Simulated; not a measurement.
## Ru(0001) + 1 ML S (top) / vacuum / Ru(0001) under bias

Does a monolayer on one electrode make the current depend on the sign of the bias? Case: Ru(0001) + 1 ML S (top) / vacuum / Ru(0001).

Method: plane-wave DFT, PBE, PAW files; relaxation of a short slab with its outermost layers held, in the first sound run; inputs show where later runs differ.

## Step 1: Set-up

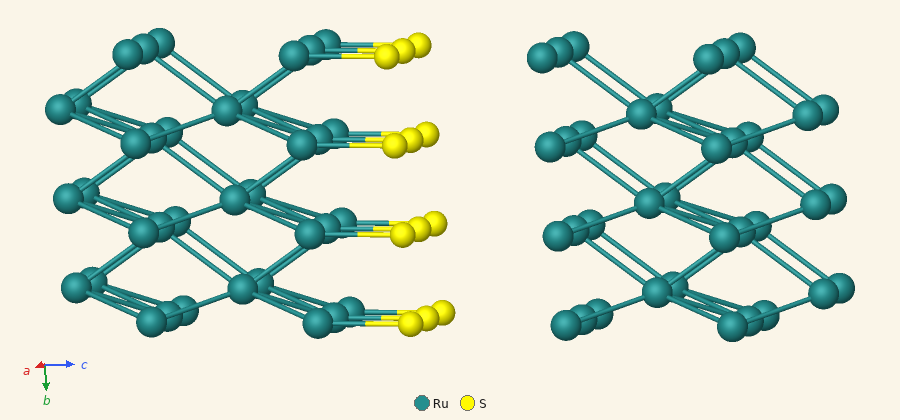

Start, viewed from the side, with the c axis across the page; ruthenium teal, sulfur yellow. 2×3×1 cells are drawn. Bonds to atoms that aren't drawn are left out. Some periodic images of atoms are drawn too.

The cell holds 9 atoms: 8 Ru and 1 S. Its edges and angles: a = 2.706 Å, b = 2.706 Å, c = 34.229 Å, α = 90.0°, β = 90.0°, γ = 120.0°. It derives from Ru. Vacuum lies along c.

## Step 2: Relaxing the junction's middle

The distances at the junction aren't known in advance. A short slab of four layers a side finds them cheaply; its lowest layers are held, and so are the top ones, which fixes the distance between the electrodes.

input.yaml reads:

```yaml
crystal:
  lattice:
    - [2.7058, 0.0, 0.0]
    - [-1.3529, 2.3432915376, 0.0]
    - [0.0, 0.0, 34.2286]
  atoms:
    - { symbol: Ru, position: [0.3333333333, 0.6666666667, 0.1752920073] }
    - { symbol: Ru, position: [0.0, 0.0, 0.2378405778] }
    - { symbol: Ru, position: [0.3333333333, 0.6666666667, 0.3003891483] }
    - { symbol: Ru, position: [0.0, 0.0, 0.3629377187] }
    - { symbol: S, position: [0.0, 0.0, 0.4325549394] }
    - { symbol: Ru, position: [0.0, 0.0, 0.5494162776] }
    - { symbol: Ru, position: [0.3333333333, 0.6666666667, 0.6119648481] }
    - { symbol: Ru, position: [0.0, 0.0, 0.6745134186] }
    - { symbol: Ru, position: [0.3333333333, 0.6666666667, 0.7370619891] }
kpoints:
  mp_grid: { grid: [11, 11, 1] }
hamiltonian:
  xc: pbe
scf:
  occupations: { method: fermi_dirac, width: 0.1 }
relax:
  f_tol: 0.03
  max_steps: 80
  constraints: [{ sites: [0, 1, 8, 7] }]
output:
  write_potential: true
  write_density: true
  volumetric_format: npy
```

On the command line:

```bash
dft run input.yaml --threads 4 --pin off --max-ram 15360MiB --backend cpu --events-out ev --progress --plain --runs-dir out
```

Numbers of over 12 decimals in the logs are rounded to 6 here.

The log of the run:

```text
Engine: dft, x86_64-unknown-linux-gnu
Pseudopotentials: kind: paw
Pseudopotential: Ru, paw, valence charge 16, recommended cutoff 420 eV (normal), Ru.paw
Pseudopotential: S, paw, valence charge 6, recommended cutoff 420 eV (normal), S.paw
Functional definition: PBE
  parameter kappa = 0.804
  parameter beta = 0.066725
  exchange = pbe_x(kappa = kappa, mu = beta*pi^2/3)
  correlation = pbe_c(beta = beta)
Crystal: 9 atoms, lattice volume = 217.026 Å³
Basis set: ecut = 420 eV, 4309 PW (Γ), exchange–correlation on 40×40×480 points (8 copies of the dense FFT grid, shifted against one another)
Bands: 81, of which v1, the nominal top of the filled ones, is band 67 counted from 1 (66 counted from 0)
Symmetry: 6 space group operations
Space group: P3m1 (ITA 156), of the structure as read, at distance tolerance 6.0e-5 Å
k-points: 16 of 121 (time reversal used)
Non-local potential: Ru, projectors of the file, l = 0: 3, l = 1: 2, l = 2: 2, l = 3: 1
Non-local potential: S, projectors of the file, l = 0: 2, l = 1: 2, l = 2: 2
PAW form: soft (Blöchl's): semilocal exchange-correlation on the pseudo side does not see the compensation charge
PAW one-centre angular grid: Ru, 590 points (default); XC on 64 Gauss nodes
PAW one-centre angular grid: S, 110 points (default); XC on 64 Gauss nodes
Initial density: superposition of atomic densities (neutral atoms: chi_scale 0, normalization atom), corrected by the library's trained network
Initial wavefunctions: pseudopotential atomic-orbital guess
Functional: x = pbe(κ = 0.804, μ = 0.219515), c = pbe(β = 0.066725)
SCF iter   1: F=—  HF=-47928.174461 eV  |F-HF|=—  |Δ(HF+E_count)|=         —  Δρ=2.05e-2  dr2=2.20e1  ethr=1.77e-3  ⟨swp⟩=8.1  Hψ=5527  notcnv=0  defer=1
preconditioner: auto → LDOS  [metal: Δε(μ)=0.055 eV  Ē_g=4.948 eV  σ=0.100 eV  W_gap=0.13  n_scr=26 (ndim 8)  ℏωp=21.1 eV  f_vac=0.363  D(μ)=9.77/eV (n_scr^D=96)  β→1.0]
SCF iter   2: F=—  HF=-47927.917023 eV  |F-HF|=—  |Δ(HF+E_count)|=   2.57e-1  Δρ=6.88e-3  dr2=6.03e-1  ethr=1.77e-3  ⟨swp⟩=2.0  Hψ=1600  notcnv=0  defer=4
SCF iter   3: F=—  HF=-47927.906279 eV  |F-HF|=—  |Δ(HF+E_count)|=   1.07e-2  Δρ=1.81e-3  dr2=1.33e-2  ethr=4.50e-4  ⟨swp⟩=1.8  Hψ=1485  notcnv=0  defer=4
SCF iter   4: F=—  HF=-47927.905459 eV  |F-HF|=—  |Δ(HF+E_count)|=   8.20e-4  Δρ=2.65e-4  dr2=5.17e-4  ethr=9.91e-6  ⟨swp⟩=2.1  Hψ=1917  notcnv=0  defer=4
SCF iter   5: F=—  HF=-47927.905528 eV  |F-HF|=—  |Δ(HF+E_count)|=   6.93e-5  Δρ=9.96e-5  dr2=3.90e-5  ethr=3.86e-7  ⟨swp⟩=2.2  Hψ=2303  notcnv=0  defer=4
SCF iter   6: F=-47927.905527 eV  HF=-47927.905533 eV  |F-HF|=5.90e-6  |Δ(HF+E_count)|=   5.43e-6  Δρ=4.74e-5  dr2=1.07e-5  ethr=1.68e-8  ⟨swp⟩=13.7  Hψ=14271  notcnv=0
SCF 1 converged in 6 iterations: F = -47927.905527 eV  dr2 = 1.07e-5
  greatest PAW one-centre occupation: 0.998 electrons in one spin orbital (limit 2), on the Ru atom at site 0 (counted from 0), in its partial waves of l = 0
relax step   1: F+E_penalty+E_count = -47927.90552730 eV  Δ(F+E_penalty+E_count) = +0.000e0 eV  max|allowed force component| = 7.237e-1 eV/Å  Δτ_max = 0.0000 Å  (6 SCF iters, dr2 threshold 2.25e-5 eV, accepted)
Initial density: handed on by an earlier stage of this run
Initial wavefunctions: those handed on with the density
iter 1 solved again at ethr=3.12e-4 eV; its pass at ethr=3.10e-3 eV (dr2=4.18e-1 eV) is discarded
SCF iter   1: F=—  HF=-47927.964303 eV  |F-HF|=—  |Δ(HF+E_count)|=         —  Δρ=4.62e-3  dr2=4.13e-1  ethr=3.12e-4  ⟨swp⟩=1.1  Hψ=3985  notcnv=0  defer=5
preconditioner: auto → LDOS  [metal: Δε(μ)=0.011 eV  Ē_g=4.963 eV  σ=0.100 eV  W_gap=0.03  n_scr=26 (ndim 8)  ℏωp=21.1 eV  f_vac=0.368  D(μ)=10.04/eV (n_scr^D=96)  β→1.0]
SCF iter   2: F=—  HF=-47927.959709 eV  |F-HF|=—  |Δ(HF+E_count)|=   4.59e-3  Δρ=1.64e-3  dr2=1.23e-2  ethr=3.08e-4  ⟨swp⟩=1.0  Hψ=1291  notcnv=0  defer=5
SCF iter   3: F=—  HF=-47927.960190 eV  |F-HF|=—  |Δ(HF+E_count)|=   4.81e-4  Δρ=1.55e-3  dr2=1.27e-2  ethr=9.15e-6  ⟨swp⟩=3.0  Hψ=2836  notcnv=0  defer=5
SCF iter   4: F=—  HF=-47927.957123 eV  |F-HF|=—  |Δ(HF+E_count)|=   3.07e-3  Δρ=2.46e-4  dr2=2.50e-4  ethr=9.15e-6  ⟨swp⟩=2.1  Hψ=1923  notcnv=0  defer=5
SCF iter   5: F=-47927.957076 eV  HF=-47927.957081 eV  |F-HF|=5.12e-6  |Δ(HF+E_count)|=   4.25e-5  Δρ=5.56e-5  dr2=1.31e-5  ethr=2.44e-8  ⟨swp⟩=12.0  Hψ=14292  notcnv=0
SCF 2 converged in 5 iterations: F = -47927.957076 eV  dr2 = 1.31e-5
  greatest PAW one-centre occupation: 0.998 electrons in one spin orbital (limit 2), on the Ru atom at site 5 (counted from 0), in its partial waves of l = 0
relax step   2: F+E_penalty+E_count = -47927.95707567 eV  Δ(F+E_penalty+E_count) = -5.155e-2 eV  max|allowed force component| = 4.801e-1 eV/Å  Δτ_max = 0.0932 Å  (5 SCF iters, dr2 threshold 3.27e-5 eV, accepted)
SCF iter   1: F=—  HF=-47927.969897 eV  |F-HF|=—  |Δ(HF+E_count)|=         —  Δρ=2.02e-3  dr2=7.89e-2  ethr=2.93e-4  ⟨swp⟩=2.8  Hψ=2134  notcnv=0  defer=5
preconditioner: auto → LDOS  [metal: Δε(μ)=0.018 eV  Ē_g=4.952 eV  σ=0.100 eV  W_gap=0.04  n_scr=26 (ndim 8)  ℏωp=21.1 eV  f_vac=0.367  D(μ)=10.08/eV (n_scr^D=108)  β→1.0]
SCF iter   2: F=—  HF=-47927.969485 eV  |F-HF|=—  |Δ(HF+E_count)|=   4.12e-4  Δρ=8.37e-4  dr2=4.55e-3  ethr=5.89e-5  ⟨swp⟩=1.3  Hψ=1509  notcnv=0  defer=5
SCF iter   3: F=—  HF=-47927.969492 eV  |F-HF|=—  |Δ(HF+E_count)|=   7.00e-6  Δρ=6.05e-4  dr2=1.89e-3  ethr=3.40e-6  ⟨swp⟩=3.1  Hψ=2344  notcnv=0  defer=5
SCF iter   4: F=—  HF=-47927.969028 eV  |F-HF|=—  |Δ(HF+E_count)|=   4.64e-4  Δρ=8.40e-5  dr2=3.38e-5  ethr=1.41e-6  ⟨swp⟩=2.4  Hψ=2084  notcnv=0  defer=5
SCF iter   5: F=-47927.969021 eV  HF=-47927.969021 eV  |F-HF|=4.21e-7  |Δ(HF+E_count)|=   7.28e-6  Δρ=2.76e-5  dr2=2.00e-6  ethr=1.08e-8  ⟨swp⟩=13.9  Hψ=14356  notcnv=0
SCF 3 converged in 5 iterations: F = -47927.969021 eV  dr2 = 2.00e-6
relax step   3: F+E_penalty+E_count = -47927.96902110 eV  Δ(F+E_penalty+E_count) = -1.195e-2 eV  max|allowed force component| = 1.670e-1 eV/Å  Δτ_max = 0.0244 Å  (5 SCF iters, dr2 threshold 1.44e-5 eV, accepted)
[...]
relax step   4: F+E_penalty+E_count = -47927.97057686 eV  Δ(F+E_penalty+E_count) = -1.556e-3 eV  max|allowed force component| = 3.163e-2 eV/Å  Δτ_max = 0.0103 Å  (5 SCF iters, dr2 threshold 3.37e-6 eV, accepted)
SCF iter   1: F=—  HF=-47927.970369 eV  |F-HF|=—  |Δ(HF+E_count)|=         —  Δρ=3.36e-4  dr2=2.42e-3  ethr=4.56e-6  ⟨swp⟩=2.1  Hψ=2174  notcnv=0  defer=5
preconditioner: auto → LDOS  [metal: Δε(μ)=0.012 eV  Ē_g=4.953 eV  σ=0.100 eV  W_gap=0.03  n_scr=26 (ndim 8)  ℏωp=21.1 eV  f_vac=0.368  D(μ)=10.06/eV (n_scr^D=96)  β→1.0]
SCF iter   2: F=—  HF=-47927.970337 eV  |F-HF|=—  |Δ(HF+E_count)|=   3.17e-5  Δρ=1.37e-4  dr2=9.31e-5  ethr=1.81e-6  ⟨swp⟩=1.0  Hψ=1504  notcnv=0  defer=5
SCF iter   3: F=—  HF=-47927.970720 eV  |F-HF|=—  |Δ(HF+E_count)|=   3.82e-4  Δρ=1.11e-4  dr2=5.74e-5  ethr=6.94e-8  ⟨swp⟩=2.7  Hψ=2513  notcnv=0  defer=5
SCF iter   4: F=—  HF=-47927.970709 eV  |F-HF|=—  |Δ(HF+E_count)|=   1.06e-5  Δρ=1.45e-5  dr2=1.18e-6  ethr=4.28e-8  ⟨swp⟩=2.2  Hψ=2123  notcnv=0  defer=5
SCF iter   5: F=-47927.970709 eV  HF=-47927.970709 eV  |F-HF|=4.27e-8  |Δ(HF+E_count)|=   2.19e-7  Δρ=3.79e-6  dr2=5.14e-8  ethr=7.46e-11  ⟨swp⟩=12.3  Hψ=11230  notcnv=0
SCF 5 converged in 5 iterations: F = -47927.970709 eV  dr2 = 5.14e-8
relax step   5: F+E_penalty+E_count = -47927.97070911 eV  Δ(F+E_penalty+E_count) = -1.323e-4 eV  max|allowed force component| = 2.312e-3 eV/Å  Δτ_max = 0.0038 Å  (5 SCF iters, accepted)
NSCF: frozen V_eff on 16 k-points
the band table was solved once a step of the walk had ended and its energy, with any forces and stress, was formed, with the checks that follow a solve (5941 applications of the Hamiltonian). They found nothing against the state; the energy, forces and stress were not computed again (output.eigenvalues in the input reference)
WARN: The output density's exchange-correlation potential varies sharply where the density is thin. Do not read a vacuum level from v_tot or v_xc, or from such a field of the output density. On a cell that repeats whose density bears no net charge and no dipole along the vacuum's axis use v_es (v_loc + v_h of the components); under efield.dipole_correction with no amplitude use v_es + v_field, which holds any externa [...]
SCF converged after 5 iterations
Free energy (F): -47927.970709 eV
Harris-Foulkes:  -47927.970709 eV  (|F-HF|=4.27e-8)
Internal energy: -47927.644012 eV  (E = F + TS)
E sigma→0 (E₀):  -47927.807361 eV
Entropy (-TS):   -0.326697 eV (-36.300 meV/atom)
Fermi energy:    10.342722 eV
--- Per-component energies (eV) ---
  E_band       = -2068.772135
  E_kinetic    = 4213.357562
  E_local      = -178436.706662  (includes V_loc(G=0)·N_el)
  E_nonlocal   = 2777.132059
  E_hartree    = 86575.601915
  E_xc         = -1615.826867
  E_vxc        = -1993.476506  (∫ρ·V_xc dr)
  E_paw        = -28287.208829  (= ΣΔE_a)
  E_vpaw       = -1780.235064  (= ΣTr[D̂ρ^β])
  E_aug_tail   = -0.001534  (compensation charges beyond the density's cutoff)
  E_ewald      = 66846.008343
  E_smearing   = -0.326697  (= −TS)
  E_closure    = 0.000000  (closes the sum)
  Σ components = -47927.970709   (vs F -47927.970709, Δ=0.00e0)
--- Forces (eV/Å), atoms counted from 1 ---
  atom   1  Ru     0.00000000     0.00000000     0.55003664
  atom   2  Ru    -0.00000000     0.00000000    -0.50929929
  atom   3  Ru     0.00000000    -0.00000000    -0.00121614
  atom   4  Ru     0.00000000     0.00000000    -0.00190543
  atom   5  S      0.00000000     0.00000000     0.00231242
  atom   6  Ru    -0.00000000    -0.00000000    -0.00086315
  atom   7  Ru     0.00000000    -0.00000000    -0.00010463
  atom   8  Ru     0.00000000     0.00000000     0.49991987
  atom   9  Ru    -0.00000000     0.00000000    -0.53880169
  max |Σ_I F_I| component: 7.86e-5 eV/Å
--- Band table (eV; the first three rows and the last of 16) ---
  k-point 0: bands = [... 63 lower, 9.2358, 9.4992, 9.4992, 9.5248, 9.5248, 10.3631, 10.3631, 10.4708, ... 10 higher]
  k-point 1: bands = [... 63 lower, 8.8957, 9.3085, 9.3427, 9.4180, 9.4598, 9.8996, 9.9856, 10.1798, ... 10 higher]
  k-point 2: bands = [... 63 lower, 8.9160, 9.1286, 9.1484, 9.3195, 9.5581, 9.5873, 9.6483, 10.1131, ... 10 higher]
  k-point 15: bands = [... 63 lower, 9.2087, 9.7630, 9.7740, 10.9387, 10.9643, 10.9882, 11.0668, 11.0915, ... 10 higher]
--- Relaxed structure (5 steps of the walk, 5 accepted, 0 SCFs on fresh bases) ---
  F+E_penalty+E_count = -47927.97070911 eV   max|allowed force component| = 2.312e-3 eV/Å
  atoms:
    - { symbol: Ru, position: [0.333333, 0.666667, 0.175292] }
    - { symbol: Ru, position: [0.0, -2.375785896462145e-17, 0.237841] }
    - { symbol: Ru, position: [0.333333, 0.666667, 0.300518] }
    - { symbol: Ru, position: [4.0376272277075275e-19, -2.375785896462145e-17, 0.363225] }
    - { symbol: S, position: [-4.623803959302627e-18, -2.375785896462145e-17, 0.429263] }
    - { symbol: Ru, position: [1.372926449786193e-18, -2.375785896462145e-17, 0.550394] }
    - { symbol: Ru, position: [0.333333, 0.666667, 0.611222] }
    - { symbol: Ru, position: [0.0, -2.375785896462145e-17, 0.674513] }
    - { symbol: Ru, position: [0.333333, 0.666667, 0.737062] }
```

Run time: 20 s. Hardware: 4 threads of Intel Xeon Platinum 8488C (Sapphire Rapids), shared host; peak memory 0.84 GiB; 74 s of CPU time.

Relaxation path:

| step | energy less that of the first step (eV) | largest force component (eV/Å) |
| --- | --- | --- |
| 1 | 0.0000 | 0.7238 |
| 2 | -0.0515 | 0.4801 |
| 3 | -0.0635 | 0.1670 |
| 4 | -0.0650 | 0.0316 |
| 5 | -0.0652 | 0.0023 |

The run keeps the 6 symmetry operations that it works with, so distortions that break them were not tested.

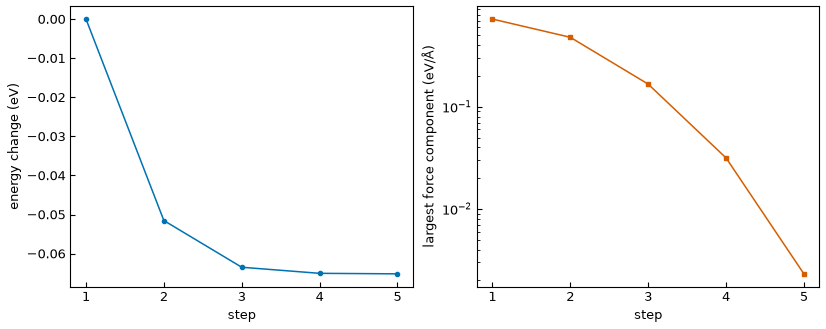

Energy and largest force along the relaxation.

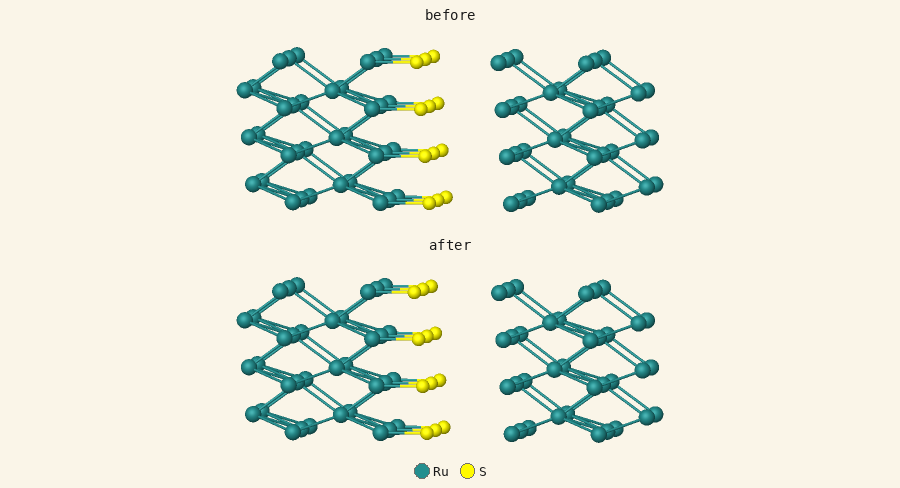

Before and after, at one scale. Bonds to atoms that aren't drawn are left out.

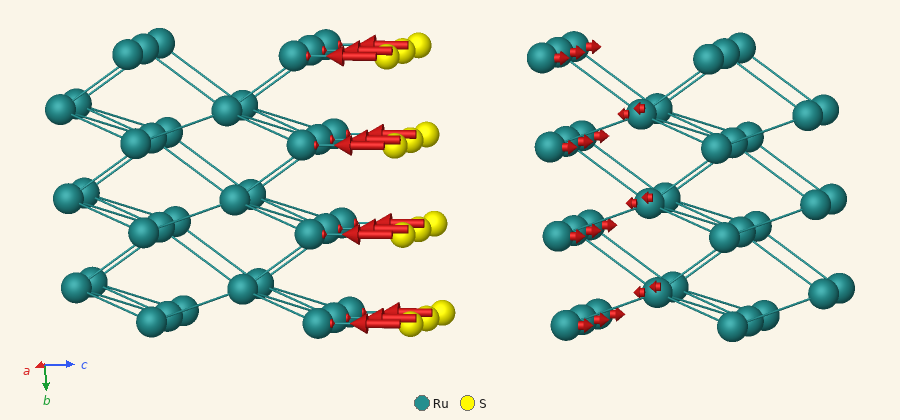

Displacements in the relaxation, exaggerated; the longest in the cell stands for 0.11 Å. Bonds to atoms that aren't drawn are left out. 2×3×1 cells are drawn. Some periodic images of atoms are drawn too.

The atoms that moved most (Å):

| atom | dx | dy | dz | length |
| --- | --- | --- | --- | --- |
| S5 | 0.000 | 0.000 | -0.113 | 0.113 |
| Ru6 | 0.000 | 0.000 | 0.033 | 0.033 |
| Ru7 | 0.000 | 0.000 | -0.025 | 0.025 |
| Ru4 | 0.000 | 0.000 | 0.010 | 0.010 |

The relaxed structure:

```cif
data_structure
_symmetry_space_group_name_H-M 'P 1'
_symmetry_Int_Tables_number 1
_cell_length_a 2.7058
_cell_length_b 2.7058
_cell_length_c 34.2286
_cell_angle_alpha 90.000
_cell_angle_beta 90.000
_cell_angle_gamma 120.000
_cell_volume 217.03
loop_
_atom_site_label
_atom_site_type_symbol
_atom_site_fract_x
_atom_site_fract_y
_atom_site_fract_z
_atom_site_occupancy
Ru1 Ru 0.33333 0.66667 0.17529 1
Ru2 Ru 0.00000 0.00000 0.23784 1
Ru3 Ru 0.33333 0.66667 0.30052 1
Ru4 Ru 0.00000 0.00000 0.36323 1
S5 S 0.00000 0.00000 0.42926 1
Ru6 Ru 0.00000 0.00000 0.55039 1
Ru7 Ru 0.33333 0.66667 0.61122 1
Ru8 Ru 0.00000 0.00000 0.67451 1
Ru9 Ru 0.33333 0.66667 0.73706 1
```

This step gave:

| Item | Value |
| --- | --- |
| free energy | -47927.9707 eV |
| energy at zero smearing | -47927.8074 eV |
| Fermi energy | 10.34 eV |

The largest force component on a free atom ends at 0.0023 eV/Å, under the tolerance of 0.03, after 5 steps.

[end of part 1 of 2]

[Logs are printed without paths, hosts, clocks, repeated set-up lines and the standing remarks that a program may print on its own settings, such as how far it seeks lower states.]

[Hosts, paths, dates, database ids (printed as entryN), source tags and the programs' standing remarks are cut or masked in the printed files.]
